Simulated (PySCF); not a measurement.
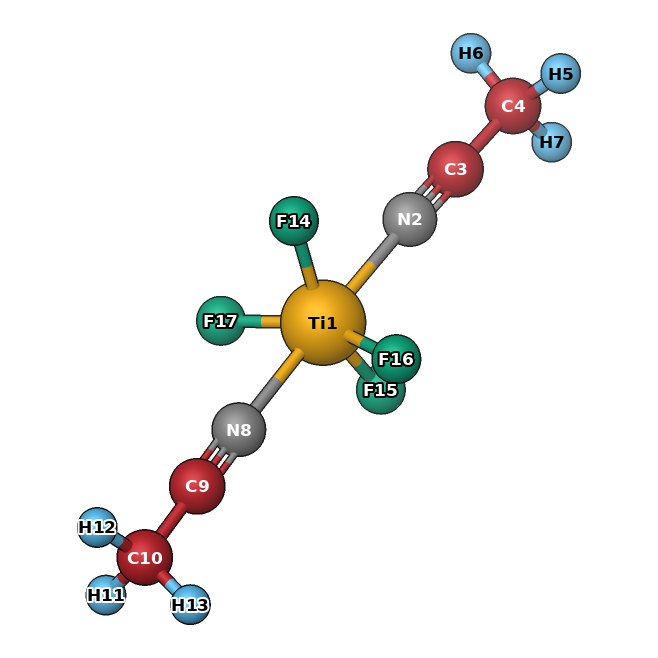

The atoms are numbered. The species is neutral and a spin singlet. Computed geometry: PBE0-D3(BJ)/def2-SVP optimisation. No frequency run is at hand to confirm it as a minimum.

### Describe the coordination of atom 4.

C4 has 4 neighbours (C3 at 1.45, H5 at 1.10, H6 at 1.10, H7 at 1.10 Å); the arrangement is tetrahedral.

### How are the neighbours of atom 10 arranged?

C10 has 4 neighbours (C9 at 1.45, H11 at 1.10, H12 at 1.10, H13 at 1.10 Å); the arrangement is tetrahedral.

### How are the neighbours of atom 8 arranged?

N8 has 2 neighbours (Ti1 at 2.25, C9 at 1.15 Å); the arrangement is linear.

### Describe the coordination of atom 9.

C9 has 2 neighbours (N8 at 1.15, C10 at 1.45 Å); the arrangement is linear.

Run time: the PBE0-D3(BJ)/def2-SVP geometry optimisation behind this (17 atoms in its input) took 2.5 min of wall time on 2 threads of Intel Xeon 6975P-C, with a peak memory of 1.3 GiB. The host was shared, so the time is rough.
